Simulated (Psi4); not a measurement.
# Run report: BNH$_{4}$, single-point calculation

- system: BNH$_{4}$, SMILES BN
- method: DCT/6-31++G**, RHF, sfX2C (Psi4 1.11)

The geometry comes from this level: PBE0-D4/def2-TZVP.

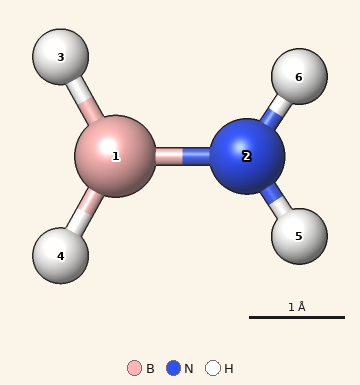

The structure (ball-and-stick view, seen on its broad side; atoms are numbered from 1 in the order of the input). Bond lengths as drawn: B–H 1.20 Å, B–N 1.38 Å and H–N 1.01 Å.

## Results in brief

```tsv
quantity	value
outcome	converged
total energy	−81.849370 hartree
SCF energy	−81.537227 hartree
MP2 energy	−81.815952 hartree
basis functions	62
HOMO	−11.94 eV
LUMO	1.28 eV
hardware	1 thread of Intel Xeon @ 2.50GHz (Skylake/Cascade Lake), 192 GiB of memory available, shared host
wall time	50 s
peak memory	0.33 GiB
```

## Input (input.in)
```
memory 1.6 GB

molecule geom {
  0 1
  B     -0.128200    -0.679600    -0.025600
  N      0.146100     0.677400     0.010800
  H      0.225800    -1.368000     0.887500
  H     -0.712000    -1.128700    -0.969200
  H     -0.121600     1.313700    -0.720800
  H      0.632000     1.121400     0.771300
  units angstrom
}

set {
  basis 6-31++G**
  scf_type pk
  dct_functional odc-06
  relativistic x2c
}

energy("dct")
```

Launched with:
```bash
psi4 -n 1 input.in input.out
```

## Log
```
Psi4 1.11 release

Relativistic analytic gradients are not implemented yet, re-routing to finite differences.

   => Loading Basis Set <=

    Name: 6-31++G**
    Role: ORBITAL
    Keyword: BASIS

         ---------------------------------------------------------
                                   SCF
                              RHF Reference
                        1 Threads,   1525 MiB Core
         ---------------------------------------------------------

  ==> Geometry <==

    Molecular point group: c1
    Full point group: C1

    Geometry (in Angstrom), charge = 0, multiplicity = 1:

       Center              X                  Y                   Z               Mass
    ------------   -----------------  -----------------  -----------------  -----------------
         B           -0.150884644032    -0.746453663855    -0.020020501748    11.009305360000
         N            0.123415355968     0.610546336145     0.016379498252    14.003074004430
         H            0.203115355968    -1.434853663855     0.893079498252     1.007825032230
         H           -0.734684644032    -1.195553663855    -0.963620501748     1.007825032230
         H           -0.144284644032     1.246846336145    -0.715220501748     1.007825032230
         H            0.609315355968     1.054546336145     0.776879498252     1.007825032230

  Running in c1 symmetry.

  Rotational constants: A =      4.63645  B =      0.92433  C =      0.77069 [cm^-1]
  Rotational constants: A = 138997.27363  B =  27710.84607  C =  23104.64580 [MHz]
  Nuclear repulsion =   32.316093047941223

  Charge       = 0
  Multiplicity = 1
  Electrons    = 16
  Nalpha       = 8
  Nbeta        = 8

  ==> Algorithm <==

  SCF Algorithm Type is PK.
  DIIS enabled.
  MOM disabled.
  Fractional occupation disabled.
  Guess Type is SAD.
  Energy threshold   = 1.00e-08
  Density threshold  = 1.00e-08
  Integral threshold = 1.00e-12

  ==> Primary Basis <==

  Basis Set: 6-31++G**
    Blend: 6-31++G**
    Number of shells: 32
    Number of basis functions: 62
    Number of Cartesian functions: 62
    Spherical Harmonics?: false
    Max angular momentum: 2

   => Loading Basis Set <=

    Name: (6-31++G** AUX)
    Role: DECON
    Keyword: BASIS_RELATIVISTIC

  ==> Integral Setup <==

  Using in-core PK algorithm.
   Calculation information:
      Number of atoms:                   6
      Number of AO shells:              32
      Number of primitives:             58
      Number of atomic orbitals:        62
      Number of basis functions:        62

      Integral cutoff                 1.00e-12
      Number of threads:                 1

  Performing in-core PK
  Using 3816162 doubles for integral storage.
  We computed 139611 shell quartets total.
  Whereas there are 139656 unique shell quartets.

  ==> DiskJK: Disk-Based J/K Matrices <==

    J tasked:                  Yes
    K tasked:                  Yes
    wK tasked:                  No
    Memory [MiB]:             1144
    Schwarz Cutoff:          1E-12

 OEINTS: Using relativistic (X2C) overlap, kinetic, and potential integrals.
         ------------------------------------------------------------
         Spin-Free X2C Integrals at the One-Electron Level (SFX2C-1e)
         ------------------------------------------------------------

  ==> X2C Options <==

    Computational Basis: 6-31++G**
    X2C Basis: (6-31++G** AUX)
    The X2C Hamiltonian will be computed in the X2C Basis

    Comparing only 62 out of 96 elements of H_Dirac

    The 1-norm of |H_X2C - H_Dirac| is: 15.817829841099

    WARNING: The X2C and Dirac Hamiltonians have substatially different eigenvalues!
             This is probably caused by the recontraction of the basis set.

  Minimum eigenvalue in the overlap matrix is 1.2021636961E-03.
  Reciprocal condition number of the overlap matrix is 1.2987180380E-04.
    Using symmetric orthogonalization.

  ==> Pre-Iterations <==

  SCF Guess: Superposition of Atomic Densities via on-the-fly atomic UHF (no occupation information).

   -------------------------
    Irrep   Nso     Nmo
   -------------------------
     A         62      62
   -------------------------
    Total      62      62
   -------------------------

  ==> Iterations <==

                        Total Energy        Delta E     RMS |[F,P]|

   @RHF iter SAD:   -80.67741444583622   -8.06774e+01   0.00000e+00
   @RHF iter   1:   -81.44137302083696   -7.63959e-01   7.15412e-03 DIIS/ADIIS
   @RHF iter   2:   -81.51300321589224   -7.16302e-02   3.83392e-03 DIIS/ADIIS
   @RHF iter   3:   -81.53651886759077   -2.35157e-02   5.08728e-04 DIIS/ADIIS
   @RHF iter   4:   -81.53718873963787   -6.69872e-04   1.11574e-04 DIIS/ADIIS
   @RHF iter   5:   -81.53722535358325   -3.66139e-05   1.78950e-05 DIIS
   @RHF iter   6:   -81.53722691617203   -1.56259e-06   4.28882e-06 DIIS
   @RHF iter   7:   -81.53722701820621   -1.02034e-07   1.02588e-06 DIIS
   @RHF iter   8:   -81.53722702493850   -6.73229e-09   2.01446e-07 DIIS
   @RHF iter   9:   -81.53722702515461   -2.16104e-10   2.97354e-08 DIIS
   @RHF iter  10:   -81.53722702515891   -4.30589e-12   3.76081e-09 DIIS
  Energy and wave function converged.

  ==> Post-Iterations <==

    Orbital Energies [Eh]
    ---------------------

    Doubly Occupied:

       1A    -15.578566     2A     -7.587712     3A     -1.165008
       4A     -0.719193     5A     -0.686348     6A     -0.554259
       7A     -0.462932     8A     -0.438840

    Virtual:

       9A      0.047040    10A      0.065777    11A      0.073331
      12A      0.087728    13A      0.103162    14A      0.110948
      15A      0.119383    16A      0.153143    17A      0.187108
      18A      0.243654    19A      0.244532    20A      0.261142
      21A      0.280703    22A      0.365357    23A      0.380469
      24A      0.393353    25A      0.450580    26A      0.520878
      27A      0.751946    28A      0.792345    29A      0.818617
      30A      1.076456    31A      1.144062    32A      1.165557
      33A      1.173711    34A      1.235322    35A      1.269075
      36A      1.286508    37A      1.408560    38A      1.441932
      39A      1.459755    40A      1.467121    41A      1.748539
      42A      1.873815    43A      2.017330    44A      2.080866
      45A      2.338411    46A      2.445600    47A      2.471754
      48A      2.579940    49A      2.607228    50A      2.691328
      51A      2.759926    52A      2.892288    53A      2.938263
      54A      2.995995    55A      3.045395    56A      3.338368
      57A      3.496278    58A      3.615168    59A      3.698588
      60A      4.034664    61A      4.087229    62A      4.553165

    Final Occupation by Irrep:
              A
    DOCC [     8 ]
    NA   [     8 ]
    NB   [     8 ]

  @RHF Final Energy:   -81.53722702515891

   => Energetics <=

    Nuclear Repulsion Energy =             32.3160930479412229
    One-Electron Energy =                -173.3209245777947558
    Two-Electron Energy =                  59.4676045046946200
    Total Energy =                        -81.5372270251589129

Computation Completed

Properties will be evaluated at   0.000000,   0.000000,   0.000000 [a0]

Properties computed using the SCF density matrix

 Multipole Moments:

 ------------------------------------------------------------------------------------
     Multipole            Electronic (a.u.)      Nuclear  (a.u.)        Total (a.u.)
 ------------------------------------------------------------------------------------

 L = 1.  Multiply by 2.5417464519 to convert [e a0] to [Debye]
 Dipole X            :          0.0519353            0.0811556            0.1330909
 Dipole Y            :          0.2574412            0.4016450            0.6590862
 Dipole Z            :          0.0069308            0.0107185            0.0176492
 Magnitude           :                                                    0.6726212

 ------------------------------------------------------------------------------------

	total time  =          1 seconds =       0.02 minutes
   => Loading Basis Set <=

    Name: (6-31++G** AUX)
    Role: DECON
    Keyword: BASIS_RELATIVISTIC

 MINTS: Wrapper to libmints.

   Calculation information:
      Number of threads:                 1
      Number of atoms:                   6
      Number of AO shells:              32
      Number of SO shells:              32
      Number of primitives:             58
      Number of atomic orbitals:        62
      Number of basis functions:        62

      Number of irreps:                  1
      Integral cutoff                 1.00e-12
      Number of functions per irrep: [  62 ]

 OEINTS: Overlap, kinetic, potential, dipole, and quadrupole integrals
         stored in file 35.

      Computing two-electron integrals...done
      Computed 1874906 non-zero two-electron integrals.
        Stored in file 33.

	***********************************************************************************
	*                             Density Cumulant Theory                             *
	***********************************************************************************

	Transforming two-electron integrals (transformation type: restricted)...
	Computing MP2 amplitude guess...

	*Total Hartree-Fock energy        =  -81.537227025158913
	 Total MP2 correlation energy     =   -0.278725072565881
	*Total MP2 energy                 =  -81.815952097724789

	DCT Functional:    		 ODC-06
	DCT Type:          		 CONV
	Algorithm:          		 SIMULTANEOUS
	AO-Basis Integrals: 		 DISK

	*=================================================================================*
	* Cycle   Max Orb Grad    RMS Lambda Error   delta E        Total Energy     DIIS *
	*---------------------------------------------------------------------------------*
	* 1        1.889e-02         3.273e-04     -6.766e-02    -81.883607143063514      *
	* 2        6.597e-03         1.186e-04      1.406e-02    -81.869546483656308      *
	* 3        4.031e-03         4.879e-05      1.383e-02    -81.855717088567985      *
	* 4        2.323e-03         2.447e-05      3.239e-03    -81.852478152530480      *
	* 5        1.414e-03         1.298e-05      1.698e-03    -81.850780497128241      *
	* 6        8.425e-04         7.344e-06      6.894e-04    -81.850091094452623  S   *
	* 7        5.265e-04         4.275e-06      3.445e-04    -81.849746617350604  S   *
	* 8        3.182e-04         2.559e-06      1.692e-04    -81.849577451469941  S   *
	* 9        2.003e-04         1.542e-06      9.152e-05    -81.849485930250808  S/E *
	* 10       2.250e-06         1.002e-07      1.295e-04    -81.849356458174213  S/E *
	* 11       2.303e-06         5.591e-08     -2.453e-05    -81.849380990512302  S/E *
	* 12       1.011e-06         3.968e-08      4.121e-06    -81.849376869260112  S/E *
	* 13       5.696e-07         2.556e-08      2.235e-06    -81.849374633997513  S/E *
	* 14       3.250e-07         1.507e-08      1.803e-06    -81.849372830766299  S/E *
	* 15       1.592e-07         7.000e-09      1.373e-06    -81.849371458037666  S/E *
	* 16       4.037e-08         1.295e-09      9.582e-07    -81.849370499847396  S/E *
	* 17       1.046e-08         2.095e-10      1.702e-07    -81.849370329680454  S/E *
	* 18       3.626e-09         5.317e-11      2.172e-08    -81.849370307956022  S/E *
	* 19       5.627e-10         2.022e-11      5.582e-09    -81.849370302373757  S/E *
	* 20       3.553e-10         8.448e-12     -3.250e-09    -81.849370305623310  S/E *
	* 21       9.788e-11         2.898e-12      8.762e-10    -81.849370304747083  S/E *
	*=================================================================================*

	*   ODC-06 SCF Energy                                 =     -81.170871739567218
	*   ODC-06 Lambda Energy                              =      -0.678498565179865
	*   ODC-06 Total Energy                               =     -81.849370304747083

	Orbital occupations:
		Doubly occupied orbitals
		   1A        1.9998     2A        1.9995     3A        1.9773     4A        1.9633
		   5A        1.9609     6A        1.9588     7A        1.9587     8A        1.9432

		Virtual orbitals
		   9A        0.0158    10A        0.0144    11A        0.0140    12A        0.0120
		  13A        0.0115    14A        0.0113    15A        0.0113    16A        0.0103
		  17A        0.0097    18A        0.0092    19A        0.0084    20A        0.0073
		  21A        0.0068    22A        0.0066    23A        0.0056    24A        0.0054
		  25A        0.0054    26A        0.0053    27A        0.0051    28A        0.0051
		  29A        0.0048    30A        0.0044    31A        0.0043    32A        0.0041
		  33A        0.0037    34A        0.0034    35A        0.0031    36A        0.0025
		  37A        0.0021    38A        0.0021    39A        0.0020    40A        0.0019
		  41A        0.0015    42A        0.0015    43A        0.0015    44A        0.0013
		  45A        0.0013    46A        0.0013    47A        0.0013    48A        0.0010
		  49A        0.0010    50A        0.0009    51A        0.0008    52A        0.0007
		  53A        0.0007    54A        0.0007    55A        0.0006    56A        0.0006
		  57A        0.0006    58A        0.0006    59A        0.0006    60A        0.0005
		  61A        0.0005    62A        0.0004

	total time  =         45 seconds =       0.75 minutes

	total time  =          0 seconds =       0.00 minutes

    Psi4 run time: 0:00:47.63
```

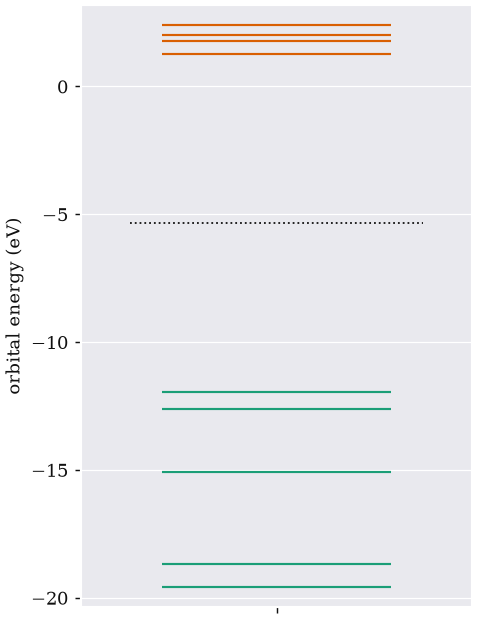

Orbital energies near the frontier; the dotted line parts filled from empty levels, and levels within 0.02 eV of each other stand side by side. Highest filled −11.94 eV, lowest empty 1.28 eV, 13.22 eV apart.
